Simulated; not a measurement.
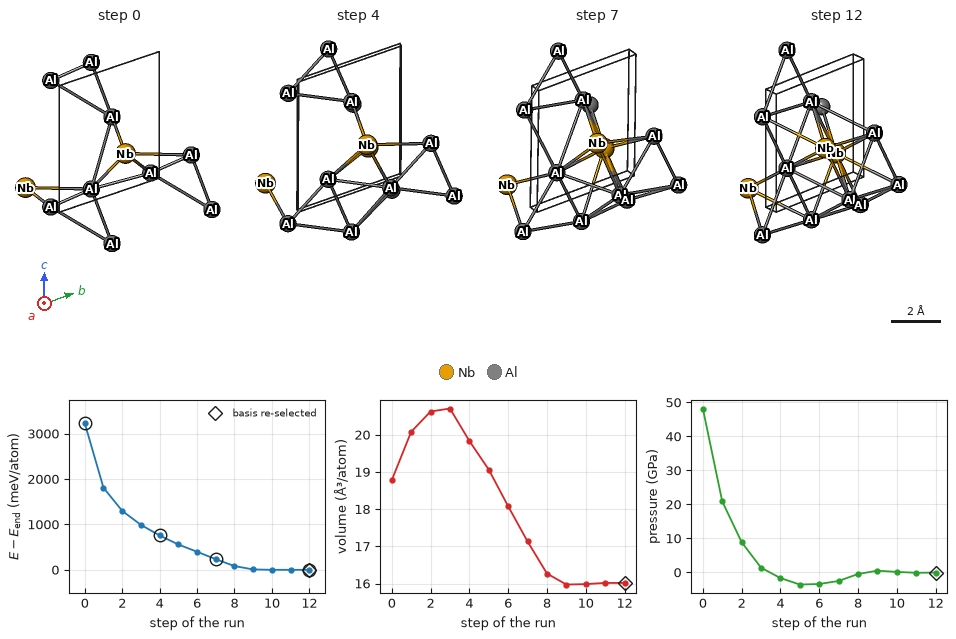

Frames of a relaxation of crystalline NbAl$_{3}$ (built on the random type) (coarse preliminary run), marked on the history of the run. A ball-and-stick model of the cell of the calculation, seen along the a axis.

Case: random cell without symmetry.

These are results of DFT PBE, scalar-relativistic, plane waves, PAW, not measurements.

Input file:
```yaml
crystal:
  lattice:
    - [3.563128882, 0.0, 0.0]
    - [0.6790142181, 4.3105143469, 0.0]
    - [1.2937930421, 1.6662089756, 4.8905879034]
  atoms:
    - { symbol: Nb, position: [0.5001325329, 0.6633830691, 0.285265727] }
    - { symbol: Al, position: [0.9451060543, 0.3223810745, 0.0963605734] }
    - { symbol: Al, position: [0.7969630195, 0.5286235663, 0.6100007608] }
    - { symbol: Al, position: [0.957078891, 0.9162780452, 0.0636377117] }
basis:
  ecutwfc: 420
kpoints:
  mp_grid: { grid: [6, 4, 4] }
hamiltonian:
  xc: pbe
scf:
  occupations: { method: gaussian, width: 0.1 }
  lower_state_search: "off"
output:
  forces: true
  stress: true
  eigenvalues: true
relax:
  adjacent_minimum: "off"
  f_tol: 0.04
  max_steps: 70
  cell: { stress_tol: 0.4 }
```

Launched with:
```bash
dft run input.yaml --threads 1 --pin off --max-ram 2560MiB --backend cpu --events-out ev --progress --plain --runs-dir out
```

> Describe the path.

The energy falls by 3231 meV per atom in 11 accepted moves (12 points after the start). Largest force component: 13 eV/Å at the start, 0.007 eV/Å at the end. Pressure: 48.22 GPa at the start and −0.04 GPa at the end. At 1 point the geometry stayed and the basis and grid were re-selected for the new cell (energy shift of 1.0 meV per atom at most each time). The atom that moves furthest relative to the cell is Al4 (1.36 Å roughly along [2 1 −3]). By element the largest moves are Al 1.36 Å, Nb 0.41 Å. Cell: a 3.563 → 3.842 Å (+7.8 %), b 4.364 → 3.864 Å (−11.4 %), c 5.326 → 5.103 Å (−4.2 %), α 69.7° → 67.7°, β 75.9° → 67.9°, γ 81.0° → 90.0°. Volume −14.7 %. Among the contacts that change: Al2–Al4 5.373 → 2.891 Å, Al2–Al4 (another image) 4.841 → 2.891 Å, Nb1–Al4 4.556 → 2.897 Å, Nb1–Al4 (another image) 4.500 → 2.897 Å. Bond angles that change, for instance: Al2–Al4–Al2 171.4° → 83.7°, Nb1–Al4–Al2 115.0° → 56.2°, Nb1–Al4–Al3 116.1° → 62.1°. The space group (tolerance 0.01 Å) goes from P1 (No. 1) to Immm (No. 71). The run took 82 s on 1 thread of Arm Neoverse V2 (shared host), peak memory 0.37 GiB. From step 0 to 4: Al4 moves most (0.78 Å), volume +5.6 %, energy −2474 meV per atom. From step 4 to 7: Al4 moves most (0.50 Å), volume −13.6 %, energy −522 meV per atom. From step 7 to 12: Al2 moves most (0.28 Å), volume −6.5 %, energy −235 meV per atom.
